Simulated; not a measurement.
**Single-point calculation of Se**

System: Se (Im-3m, 1 atom in the cell).
Method: DFT, PBE, plane waves, PAW, no spin polarisation.

Figures and captions count atoms from 1; the log counts them from 0 in places.

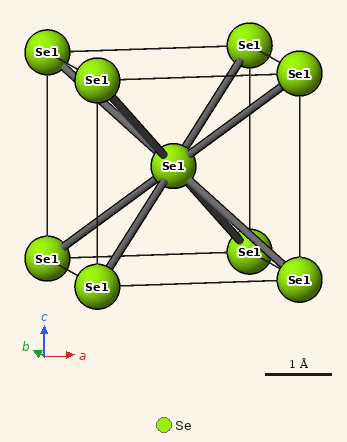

*The input geometry (ball-and-stick view of the cell 2 times as large as that of the calculation, set on its symmetry axes, seen slightly off an axis; atoms are numbered from 1 in the order of the input).*

Near neighbours in the crystal (not all of them lie inside the picture): Se has 8 Se at 2.74 Å.

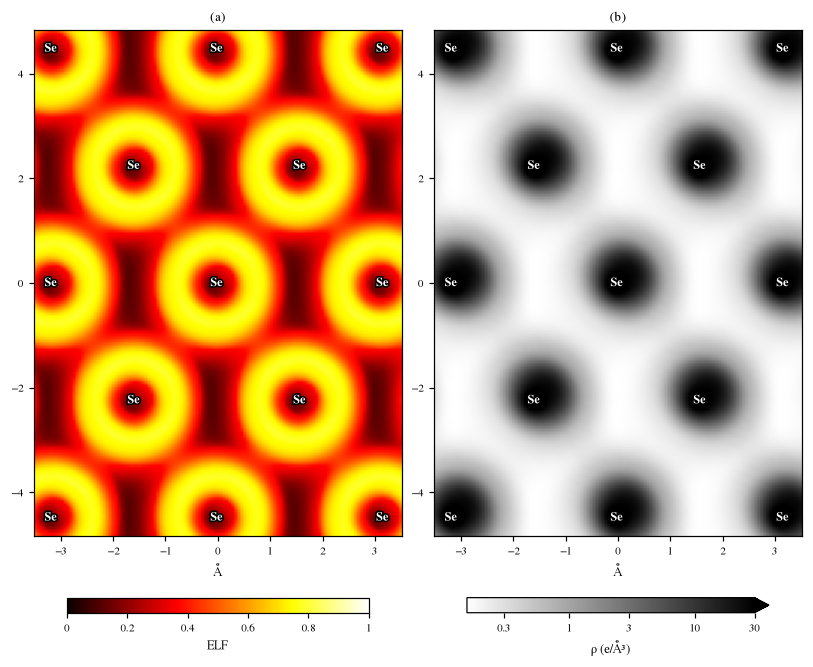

*(a) electron localisation function; (b) valence electron density on the (011̄) plane of the conventional cell.*

Se–Se (2.74 Å): ρ is about 0.34 e/Å³ halfway; the ELF peaks at about 0.80 between the atoms. Away from the nuclei the density in this plane falls to 0.15 e/Å³ at its lowest. Core electrons are frozen (PAW), so the fields are smoothed inside the atomic spheres.

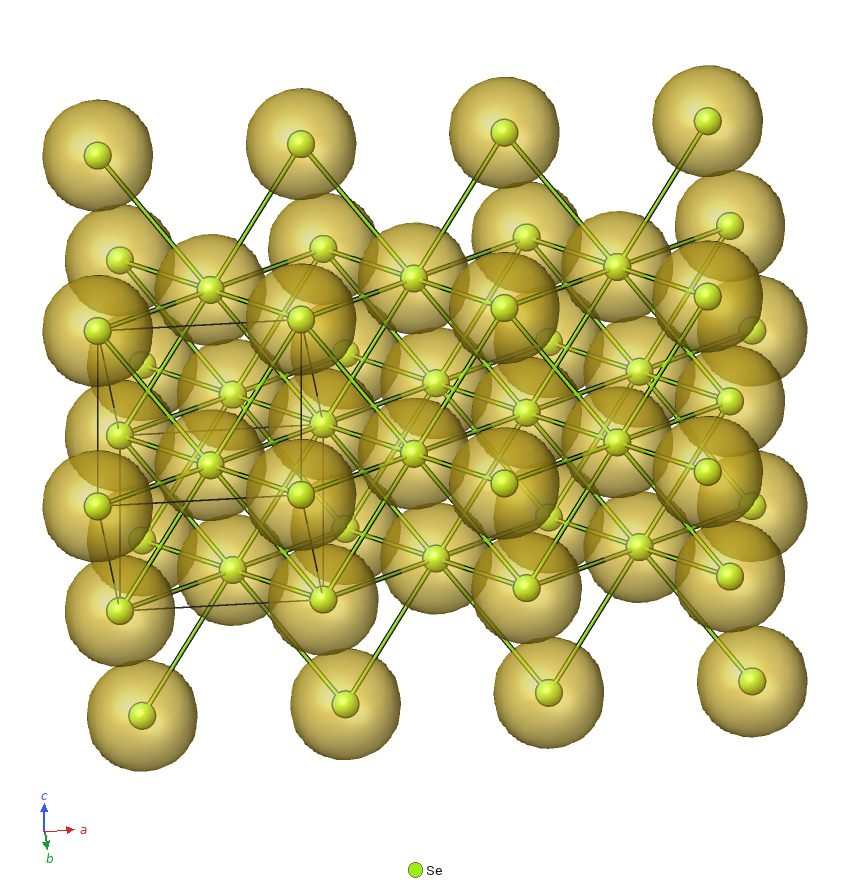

*Isosurface of the valence charge density (pseudo) at 0.8 e/Å³ (yellow), seen at an oblique angle. Sticks mark near contacts. The outline is the cell set on symmetry axes.*

At this value the density breaks into separate islands; it holds about 75 % of the electrons treated as valence. It is pinched off along the Se–Se (2.74 Å) contacts. On the grid the lowest density along these lines, outside the cores, is 0.34 e/Å³ (Se–Se, 2.74 Å).

The input that produced these results follows, with the program's output.

Input
```yaml
crystal:
  lattice:
    - [-1.5838705861, 1.5838705861, 1.5838705861]
    - [1.5838705861, -1.5838705861, 1.5838705861]
    - [1.5838705861, 1.5838705861, -1.5838705861]
  atoms:
    - { symbol: Se, position: [0.0, 0.0, 0.0] }
kpoints:
  mp_grid: { grid: [17, 17, 17] }
scf:
  occupations: { method: fermi_dirac, width: 0.08 }
  eigensolver: { kind: davidson }
hamiltonian:
  xc: pbe
  pseudopotentials: { kind: paw }
output:
  forces: true
  stress: true
  eigenvalues: true
  write_density: true
  write_potential: true
  elf: true
  volumetric_format: npy
basis:
  ecutwfc: 300
  precision: f64
```

Run as:
```bash
dft run input.yaml --threads 1 --pin off --max-ram 2048MiB --backend cpu --events-out ev --progress --plain --runs-dir out
```

Log
```
Warning: basis.ecutwfc = 300 eV is below the records' recommended 420 eV, and the density's cutoff is lower with it unless basis.ecutrho_ratio is high enough to keep the records' density cutoff: compare with a run at a higher cutoff
Engine: dft, x86_64-unknown-linux-gnu
Pseudopotentials: kind: paw
Pseudopotential: Se, paw, valence charge 16, recommended cutoff 420 eV (normal), Se.paw
Functional definition: PBE
  parameter kappa = 0.804
  parameter beta = 0.06672455060314922
  exchange = pbe_x(kappa = kappa, mu = beta*pi^2/3)
  correlation = pbe_c(beta = beta)
Crystal: 1 atoms, lattice volume = 15.893 Å³
Basis set: ecut = 300 eV, 201 PW (Γ), exchange–correlation on 32×32×32 points (8 copies of the dense FFT grid, shifted against one another)
Bands: 12, of which v1, the nominal top of the filled ones, is band 8 counted from 1 (7 counted from 0)
Symmetry: 48 space group operations
Space group: Im-3m (ITA 229), of the structure as read, at distance tolerance 2.5e-5 Å
k-points: 165 of 4913
Non-local potential: Se, projectors of the file, l = 0: 2, l = 1: 2, l = 2: 3, l = 3: 1
PAW form: soft (Blöchl's): semilocal exchange-correlation on the pseudo side does not see the compensation charge
PAW one-centre angular grid: Se, 590 points (default); XC on 64 Gauss nodes
Initial density: superposition of atomic densities (neutral atoms: chi_scale 0, normalization atom), corrected by the library's trained network
Initial wavefunctions: pseudopotential atomic-orbital guess
Functional: x = pbe(κ = 0.804, μ = 0.2195149727645171), c = pbe(β = 0.06672455060314922)
SCF iter   1: F=—  HF=-5468.120966 eV  |F-HF|=—  |Δ(HF+E_count)|=         —  Δρ=2.35e-3  dr2=3.38e-4  ethr=1.77e-3  ⟨swp⟩=6.6  Hψ=7936  notcnv=0
preconditioner: auto → none  [metal: Δε(μ)=0.112 eV  Ē_g=16.805 eV  σ=0.080 eV  W_gap=0.32  n_scr=0 (ndim 8)  ℏωp=22.8 eV  f_vac=0.000  D(μ)=0.52/eV (n_scr^D=0)]
SCF iter   2: F=—  HF=-5468.120037 eV  |F-HF|=—  |Δ(HF+E_count)|=   9.29e-4  Δρ=1.30e-3  dr2=1.15e-4  ethr=2.12e-6  ⟨swp⟩=3.1  Hψ=4710  notcnv=0  defer=2
SCF iter   3: F=—  HF=-5468.120091 eV  |F-HF|=—  |Δ(HF+E_count)|=   5.41e-5  Δρ=4.56e-4  dr2=1.24e-5  ethr=7.22e-7  ⟨swp⟩=2.0  Hψ=3337  notcnv=0  defer=2
iter 4 solved again at ethr=1.03e-9 eV; its pass at ethr=7.78e-8 eV (dr2=1.64e-7 eV) is discarded
SCF iter   4: F=—  HF=-5468.120090 eV  |F-HF|=—  |Δ(HF+E_count)|=   1.44e-6  Δρ=4.94e-5  dr2=1.64e-7  ethr=1.03e-9  ⟨swp⟩=3.1  Hψ=7650  notcnv=0  defer=2
iter 5 did not close the SCF: its close was put off for the readings that it lacked (scf_convergence_deferred on its scf_iter line)
SCF iter   5: F=-5468.120090 eV  HF=-5468.120090 eV  |F-HF|=9.09e-11  |Δ(HF+E_count)|=   9.22e-8  Δρ=1.97e-6  dr2=2.17e-10  ethr=1.03e-9  ⟨swp⟩=3.0  Hψ=3867  notcnv=0  defer=2
SCF iter   6: F=-5468.120090 eV  HF=-5468.120090 eV  |F-HF|=9.09e-13  |Δ(HF+E_count)|=  2.00e-11  Δρ=2.97e-7  dr2=4.80e-12  ethr=1.36e-12  ⟨swp⟩=3.1  Hψ=4677  notcnv=0  defer=2
SCF 1 converged in 6 iterations: F = -5468.120090 eV  dr2 = 4.80e-12
  Residual-converged pass: ⟨swp⟩=3.9  Hψ=5106  notcnv=0  max |occ|·‖R‖ = 1.0e-8 eV (tolerance 1.0e-8 eV)  dr2=4.74e-12  dr2_onsite=7.40e-12  max |Δocc| = 3.1e-9
  greatest PAW one-centre occupation: 1.000 electrons in one spin orbital (limit 2), on the Se atom at site 0 (counted from 0), in its partial waves of l = 2
SCF converged after 6 iterations
Free energy (F): -5468.120090 eV
Harris-Foulkes:  -5468.120090 eV  (|F-HF|=9.09e-13)
Internal energy: -5468.108807 eV  (E = F + TS)
E sigma→0 (E₀):  -5468.114449 eV
Entropy (-TS):   -0.011283 eV (-11.283 meV/atom)
Fermi energy:    16.176966 eV
--- Per-component energies (eV) ---
  E_band       = -276.484660
  E_kinetic    = 121.473323
  E_local      = -1801.481245  (includes V_loc(G=0)·N_el)
  E_nonlocal   = -592.305305
  E_hartree    = 941.108610
  E_xc         = -105.817607
  E_vxc        = -100.391493  (∫ρ·V_xc dr)
  E_paw        = -1913.594553  (= ΣΔE_a)
  E_vpaw       = 214.001891  (= ΣTr[D̂ρ^β])
  E_aug_tail   = 0.001030  (compensation charges beyond the density's cutoff)
  E_ewald      = -2117.493061
  E_smearing   = -0.011283  (= −TS)
  E_closure    = -0.000000  (closes the sum)
  Σ components = -5468.120090   (vs F -5468.120090, Δ=0.00e0)
--- Forces (eV/Å), atoms counted from 1 ---
  atom   1  Se    -0.00000000     0.00000000     0.00000000
  max |Σ_I F_I| component: 6.78e-32 eV/Å
--- Stress (GPa, compression-positive) ---
       31.151531       0.000000      -0.000000
        0.000000      31.151531       0.000000
       -0.000000       0.000000      31.151531
  P = ⅓ Tr σ = 31.1515 GPa (311.515 kbar)
--- Band table (eV; the first three rows and the last of 165) ---
  k-point 0: bands = ["-32.8786", "-32.8786", "-32.8786", "-32.8567", "-32.8567", "-2.5936", "20.5287", "20.5287", "20.5287", "29.3659", "29.3659", "29.3659"]
  k-point 1: bands = ["-32.8775", "-32.8767", "-32.8755", "-32.8556", "-32.8555", "-2.4981", "19.9015", "20.2729", "20.4780", "28.9435", "29.1249", "29.8699"]
  k-point 2: bands = ["-32.8783", "-32.8752", "-32.8711", "-32.8566", "-32.8559", "-2.2127", "18.3417", "19.6372", "20.3309", "27.9863", "28.0055", "31.0948"]
  k-point 164: bands = ["-32.8770", "-32.8767", "-32.8386", "-32.8386", "-32.8386", "6.3261", "11.7461", "11.8486", "11.8486", "19.0008", "19.2822", "41.0596"]
```

File rho_z.tsv
```
# z_ang	rho[e/angstrom^3]
# format = dft-planar-average/11
# lattice	-1.583870586	1.583870586	1.583870586
# lattice	1.583870586	-1.583870586	1.583870586
# lattice	1.583870586	1.583870586	-1.583870586
# sites	1
# site	34	0.000000000	0.000000000	0.000000000
0.000000	2.749644e0
0.171459	2.389973e0
0.342918	1.627711e0
0.514377	9.701887e-1
0.685836	5.871684e-1
0.857295	3.999033e-1
1.028754	3.112640e-1
1.200213	2.667430e-1
1.371672	2.516858e-1
1.543131	2.667430e-1
1.714590	3.112640e-1
1.886049	3.999033e-1
2.057508	5.871684e-1
2.228967	9.701887e-1
2.400426	1.627711e0
2.571885	2.389973e0
```

File v_z.tsv
```
# z_ang	v_es[eV]	v_tot[eV]
# format = dft-planar-average/11
# xc	pbe
# density_cutoff_ev	1200
# datasets	Se=:simpson_from_first_knot:soft
# lattice	-1.583870586	1.583870586	1.583870586
# lattice	1.583870586	-1.583870586	1.583870586
# lattice	1.583870586	1.583870586	-1.583870586
# sites	1
# site	34	0.000000000	0.000000000	0.000000000
0.000000	7.500812e0	-6.507505e0
0.171459	7.571297e0	-6.261075e0
0.342918	7.811801e0	-5.529826e0
0.514377	8.302944e0	-4.332816e0
0.685836	9.242080e0	-2.637919e0
0.857295	1.087073e1	-3.264854e-1
1.028754	1.300443e1	2.399614e0
1.200213	1.471880e1	4.541820e0
1.371672	1.529607e1	5.272615e0
1.543131	1.471880e1	4.541820e0
1.714590	1.300443e1	2.399614e0
1.886049	1.087073e1	-3.264854e-1
2.057508	9.242080e0	-2.637919e0
2.228967	8.302944e0	-4.332816e0
2.400426	7.811801e0	-5.529826e0
2.571885	7.571297e0	-6.261075e0
```

Key numbers

| quantity | value |
| --- | --- |
| outcome | converged |
| space group (tolerance 0.01 Å) | Im-3m (229) |
| electrons treated | 16 |
| free energy | −5468.1201 eV |
| Fermi energy | 16.177 eV |
| pressure | 31.15 GPa |
| largest force (length of the vector) | under 0.001 eV/Å |
| hardware | 1 thread of Intel Xeon (Granite Rapids), 64 GiB of memory available, shared host |
| wall time | 1.1 s |
| peak memory | 0.32 GiB |

Notes

Settings chosen away from the usual ones: hamiltonian.xc = "pbe", scf.eigensolver.kind = "davidson", basis.precision = "f64". The program warns: the cutoff is below the recommended one.
